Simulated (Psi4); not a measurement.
## Run report: CH$_{4}$Ga, property calculation

System: CH$_{4}$Ga, multiplicity 2, SMILES [CH3][GaH].
Method: TPSS/3-21G, UKS (Psi4 1.11).

The geometry comes from this level: PBE0-D4/def2-TZVP.

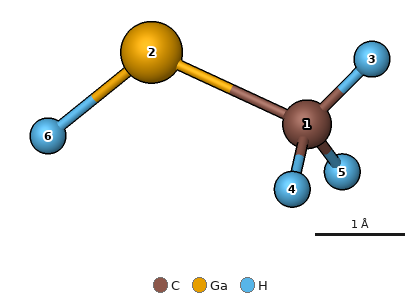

**Figure 1.** The input geometry (ball-and-stick view, seen at a tilt; atoms are numbered from 1 in the order of the input). Sticks mark near contacts.

### Results in brief

```tsv
quantity	value
outcome	converged
total energy	−1955.605756 hartree
basis functions	39
⟨S²⟩	0.751
dipole moment	0.79 D
hardware	1 thread of Intel Xeon @ 2.90GHz (Ice Lake), 16 GiB of memory available, shared host
wall time	29 s
peak memory	0.97 GiB
```

### The input (job.in)
```
memory 1600 MB

molecule m {
  0 2
  C     -0.05536898    -0.79047244    -0.97887813
  Ga     1.29578520     0.70411195     2.19605073
  H      1.08602560    -2.34911855    -1.68733646
  H     -1.97740942    -1.46567158    -0.62115298
  H     -0.16194953     0.68918312    -2.41941636
  H     -0.10752542     3.09083605     3.42342785
  units bohr
  symmetry c1
}

set {
  basis 3-21G
  reference uks
  puream true
  scf_type pk
  dft_radial_points 99
  dft_spherical_points 590
  maxiter 150
}

energy_value, wavefunction = energy('tpss', return_wfn=True)
oeprop(wavefunction, 'DIPOLE', 'QUADRUPOLE', 'MULLIKEN_CHARGES', 'LOWDIN_CHARGES')
```

Command:
```bash
psi4 -i job.in -o job.out -n 1
```

### What the program printed
```
Psi4 1.11 release

   => Loading Basis Set <=

    Name: 3-21G
    Role: ORBITAL
    Keyword: BASIS

         ---------------------------------------------------------
                                   SCF
                              UKS Reference
                        1 Threads,   1525 MiB Core
         ---------------------------------------------------------

  ==> Geometry <==

    Molecular point group: c1
    Full point group: C1

    Geometry (in Bohr), charge = 0, multiplicity = 2:

       Center              X                  Y                   Z               Mass
    ------------   -----------------  -----------------  -----------------  -----------------
         C           -1.085048675343    -1.249653739543    -2.606796237161    12.000000000000
         GA           0.266105504657     0.244930650457     0.568132622839    68.925573500000
         H            0.056345904657    -2.808299849543    -3.315254567161     1.007825032230
         H           -3.007089115343    -1.924852879543    -2.249071087161     1.007825032230
         H           -1.191629225343     0.230001820457    -4.047334467161     1.007825032230
         H           -1.137205115343     2.631654750457     1.795509742839     1.007825032230

  Running in c1 symmetry.

  Rotational constants: A =      3.32114  B =      0.30148  C =      0.29146 [cm^-1]
  Rotational constants: A =  99565.14471  B =   9038.24458  C =   8737.76387 [MHz]
  Nuclear repulsion =   89.871001885514261

  Charge       = 0
  Multiplicity = 2
  Electrons    = 41
  Nalpha       = 21
  Nbeta        = 20

  ==> Algorithm <==

  SCF Algorithm Type is PK.
  DIIS enabled.
  MOM disabled.
  Fractional occupation disabled.
  Guess Type is SAD.
  Energy threshold   = 1.00e-06
  Density threshold  = 1.00e-06
  Integral threshold = 1.00e-12

  ==> Primary Basis <==

  Basis Set: 3-21G
    Blend: 3-21G
    Number of shells: 23
    Number of basis functions: 39
    Number of Cartesian functions: 40
    Spherical Harmonics?: true
    Max angular momentum: 2

  ==> DFT Potential <==

   => LibXC <=

    Version 7.1.2

   => Composite Functional: TPSS <=

    TPSS Meta-GGA XC Functional

    Deriv               =              1
    GGA                 =           TRUE
    Meta                =           TRUE

    Exchange Hybrid     =          FALSE
    MP2 Hybrid          =          FALSE

   => Exchange Functionals <=

    1.0000   XC_MGGA_X_TPSS

   => Correlation Functionals <=

    1.0000   XC_MGGA_C_TPSS

   => LibXC Density Thresholds  <==

    XC_MGGA_C_TPSS:  1.00E-15
    XC_MGGA_X_TPSS:  1.00E-15

   => Molecular Quadrature <=

    Radial Scheme          =       TREUTLER
    Pruning Scheme         =           NONE
    Nuclear Scheme         =       TREUTLER

    Blocking Scheme        =         OCTREE
    BS radius alpha        =              1
    Pruning alpha          =              1
    Radial Points          =             99
    Spherical Points       =            590
    Total Points           =         334580
    Total Blocks           =           2466
    Max Points             =            256
    Max Functions          =             38
    Weights Tolerance      =       1.00E-15

  ==> Integral Setup <==

  Using in-core PK algorithm.
   Calculation information:
      Number of atoms:                   6
      Number of AO shells:              23
      Number of primitives:             45
      Number of atomic orbitals:        40
      Number of basis functions:        39

      Integral cutoff                 1.00e-12
      Number of threads:                 1

  Performing in-core PK
  Using 609180 doubles for integral storage.
  We computed 36556 shell quartets total.
  Whereas there are 38226 unique shell quartets.

  ==> DiskJK: Disk-Based J/K Matrices <==

    J tasked:                  Yes
    K tasked:                   No
    wK tasked:                  No
    Memory [MiB]:              426
    Schwarz Cutoff:          1E-12

  Cached 100.0% of DFT collocation blocks in 0.701 [GiB].

  Minimum eigenvalue in the overlap matrix is 3.2117809855E-02.
  Reciprocal condition number of the overlap matrix is 7.4252891888E-03.
    Using symmetric orthogonalization.

  ==> Pre-Iterations <==

  SCF Guess: Superposition of Atomic Densities via on-the-fly atomic UHF (no occupation information).

   -------------------------
    Irrep   Nso     Nmo
   -------------------------
     A         39      39
   -------------------------
    Total      39      39
   -------------------------

  ==> Iterations <==

                        Total Energy        Delta E     RMS |[F,P]|

   @UKS iter SAD: -1951.92471337509778   -1.95192e+03   0.00000e+00
   @UKS iter   1: -1955.13864309834435   -3.21393e+00   1.97621e-02 DIIS/ADIIS
   @UKS iter   2: -1955.20124801504744   -6.26049e-02   1.96510e-02 DIIS/ADIIS
   @UKS iter   3: -1955.58713082186227   -3.85883e-01   4.51975e-03 DIIS/ADIIS
   @UKS iter   4: -1955.59963136545866   -1.25005e-02   2.48404e-03 DIIS/ADIIS
   @UKS iter   5: -1955.60574833795249   -6.11697e-03   6.49859e-05 DIIS
   @UKS iter   6: -1955.60575528062714   -6.94267e-06   1.98282e-05 DIIS
   @UKS iter   7: -1955.60575607187002   -7.91243e-07   7.33034e-06 DIIS
   @UKS iter   8: -1955.60575618769894   -1.15829e-07   2.02724e-06 DIIS
   @UKS iter   9: -1955.60575619754809   -9.84915e-09   4.57358e-07 DIIS
  Energy and wave function converged.

  ==> Post-Iterations <==

   Electrons on quadrature grid:
      Nalpha   =   20.9999998568 ; deviation = -1.432e-07
      Nbeta    =   19.9999999239 ; deviation = -7.609e-08
      Ntotal   =   40.9999997807 ; deviation = -2.193e-07

   @Spin Contamination Metric:   7.609796810E-04
   @S^2 Expected:                7.500000000E-01
   @S^2 Observed:                7.507609797E-01
   @S   Expected:                5.000000000E-01
   @S   Observed:                5.000000000E-01

    Orbital Energies [Eh]
    ---------------------

    Alpha Occupied:

       1A   -369.098913     2A    -45.175211     3A    -39.848474
       4A    -39.847874     5A    -39.846871     6A     -9.924009
       7A     -5.215750     8A     -3.499304     9A     -3.492583
      10A     -3.491516    11A     -0.641703    12A     -0.571133
      13A     -0.566600    14A     -0.565955    15A     -0.562843
      16A     -0.560786    17A     -0.375030    18A     -0.361669
      19A     -0.357895    20A     -0.256450    21A     -0.152415

    Alpha Virtual:

      22A     -0.076705    23A      0.031462    24A      0.087699
      25A      0.117503    26A      0.143777    27A      0.146461
      28A      0.200700    29A      0.215198    30A      0.219616
      31A      0.296137    32A      0.726595    33A      0.761507
      34A      0.784817    35A      1.030851    36A      1.040949
      37A      1.070363    38A      1.144767    39A      1.678679

    Beta Occupied:

       1A   -369.098219     2A    -45.174773     3A    -39.848142
       4A    -39.847143     5A    -39.845891     6A     -9.922064
       7A     -5.214292     8A     -3.497770     9A     -3.490764
      10A     -3.490127    11A     -0.637515    12A     -0.568974
      13A     -0.564198    14A     -0.563892    15A     -0.560688
      16A     -0.557928    17A     -0.364382    18A     -0.359675
      19A     -0.348400    20A     -0.242659

    Beta Virtual:

      21A     -0.103851    22A     -0.059104    23A      0.039926
      24A      0.101082    25A      0.126686    26A      0.148174
      27A      0.154802    28A      0.212263    29A      0.224637
      30A      0.236049    31A      0.308180    32A      0.729439
      33A      0.767207    34A      0.792424    35A      1.039476
      36A      1.045771    37A      1.075590    38A      1.167980
      39A      1.685506

    Final Occupation by Irrep:
              A
    DOCC [    20 ]
    SOCC [     1 ]
    NA   [    21 ]
    NB   [    20 ]

  @UKS Final Energy: -1955.60575619754809

   => Energetics <=

    Nuclear Repulsion Energy =             89.8710018855142607
    One-Electron Energy =               -2906.7985671826836551
    Two-Electron Energy =                 943.2067620788234308
    DFT Exchange-Correlation Energy =     -81.8849529792023816
    Empirical Dispersion Energy =           0.0000000000000000
    VV10 Nonlocal Energy =                  0.0000000000000000
    Total Energy =                      -1955.6057561975480894

  UHF NO Occupations:
  HONO-2 :   19  A 1.9999472
  HONO-1 :   20  A 1.9997414
  HONO-0 :   21  A 1.0000000
  LUNO+0 :   22  A 0.0002586
  LUNO+1 :   23  A 0.0000528
  LUNO+2 :   24  A 0.0000299
  LUNO+3 :   25  A 0.0000238

Computation Completed

Properties will be evaluated at   0.000000,   0.000000,   0.000000 [a0]

Properties computed using the SCF density matrix

 Multipole Moments:

 ------------------------------------------------------------------------------------
     Multipole            Electronic (a.u.)      Nuclear  (a.u.)        Total (a.u.)
 ------------------------------------------------------------------------------------

 L = 1.  Multiply by 2.5417464519 to convert [e a0] to [Debye]
 Dipole X            :          3.4409208           -3.5405990           -0.0996782
 Dipole Y            :          1.6398264           -1.7765684           -0.1367420
 Dipole Z            :          5.5822611           -5.8448165           -0.2625554
 Magnitude           :                                                    0.3123611

 ------------------------------------------------------------------------------------

	total time  =         27 seconds =       0.45 minutes

Properties will be evaluated at   0.000000,   0.000000,   0.000000 [a0]
OEProp: No title given, name of density matrix used for the following properties is 'SCF alpha density'

 Multipole Moments:

 ------------------------------------------------------------------------------------
     Multipole            Electronic (a.u.)      Nuclear  (a.u.)        Total (a.u.)
 ------------------------------------------------------------------------------------

 L = 1.  Multiply by 2.5417464519 to convert [e a0] to [Debye]
 Dipole X            :          3.4409208           -3.5405990           -0.0996782
 Dipole Y            :          1.6398264           -1.7765684           -0.1367420
 Dipole Z            :          5.5822611           -5.8448165           -0.2625554
 Magnitude           :                                                    0.3123611

 L = 2.  Multiply by 1.3450342976 to convert [e a0^2] to [Debye ang]
 Quadrupole XX       :        -39.8069082           21.0181356          -18.7887726
 Quadrupole XY       :        -11.0986755           12.5192698            1.4205944
 Quadrupole XZ       :        -31.7587465           31.0150999           -0.7436466
 Quadrupole YY       :        -48.9438175           29.7996428          -19.1441748
 Quadrupole YZ       :        -42.6903373           41.2929292           -1.3974081
 Quadrupole ZZ       :       -105.4553625           86.4323398          -19.0230227
 Traceless XX        :         24.9284546          -24.7319038            0.1965507
 Traceless YY        :         15.7915452          -15.9503966           -0.1588514
 Traceless ZZ        :        -40.7199998           40.6823005           -0.0376993

 ------------------------------------------------------------------------------------
  Mulliken Charges: (a.u.)
   Center  Symbol    Alpha    Beta     Spin     Total
       1     C     3.52002  3.42429  0.09573 -0.94431
       2    GA    15.68224 14.87867  0.80357  0.43910
       3     H     0.38594  0.39142 -0.00548  0.22264
       4     H     0.39257  0.38850  0.00407  0.21893
       5     H     0.39325  0.38753  0.00572  0.21922
       6     H     0.62598  0.52959  0.09639 -0.15557

   Total alpha = 21.00000, Total beta = 20.00000, Total charge =  0.00000

  Lowdin Charges: (a.u.)
   Center  Symbol    Alpha    Beta     Spin     Total
       1     C     3.31230  3.22013  0.09217 -0.53243
       2    GA    15.76801 14.95159  0.81642  0.28040
       3     H     0.44192  0.44317 -0.00125  0.11491
       4     H     0.44252  0.43698  0.00554  0.12050
       5     H     0.44359  0.43637  0.00722  0.12003
       6     H     0.59166  0.51176  0.07990 -0.10342

  Total alpha = 21.00000, Total beta = 20.00000, Total charge =  0.00000

    Psi4 run time: 0:00:27.22
```

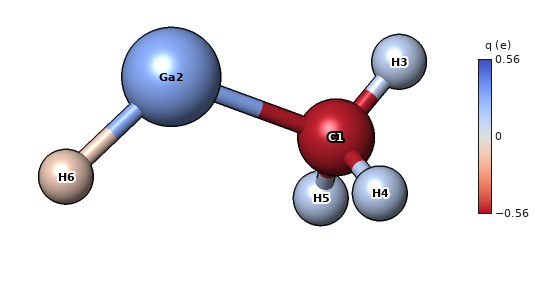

**Figure 2.** Löwdin charges, as the colour of each atom (ball-and-stick view, seen at a tilt; atoms are numbered from 1 in the order of the input). By element: C −0.53, Ga +0.28 and H −0.10 to +0.12 e.
